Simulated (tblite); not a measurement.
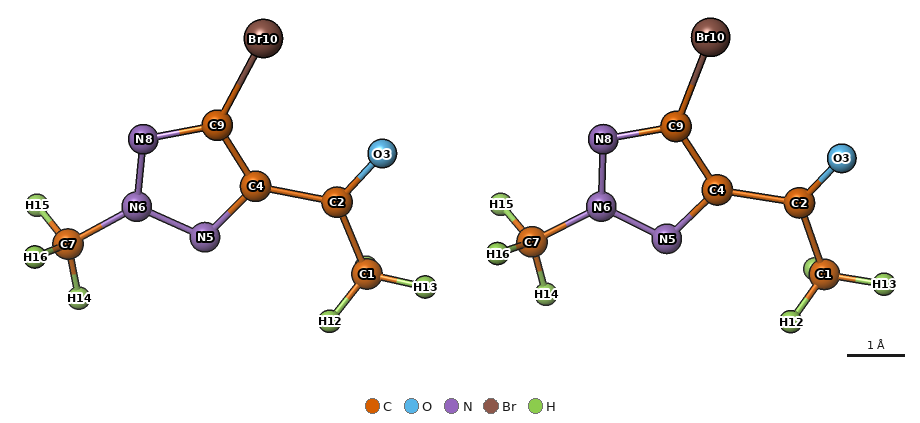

Two geometries of C$_{5}$H$_{6}$BrN$_{3}$O, drawn at one scale. One is the start of a relaxation, the other its converged end. Style: ball-and-stick. Shown from a free direction.

Theory: GFN2-xTB geometry optimisation, gas phase (tblite 0.8.0). 

### Which one is relaxed?

The right one is the relaxed one. After 63 geometry steps the energy has fallen by 53.8 kJ/mol. The Br atom moves most after the best rigid fit: 0.24 Å. Largest moves by element: Br 0.24 Å, H 0.20 Å, O 0.15 Å, C 0.08 Å, N 0.08 Å. Some distances before and after: Br–C 1.914 → 1.855 Å, C–O 1.263 → 1.208 Å, C–C 1.361 → 1.414 Å, C–N 1.371 → 1.335 Å. Bond angles that change, for instance: C–C–C 121.3° → 114.4°, N–C–Br 128.9° → 122.3°, C–N–N 127.3° → 122.3°.
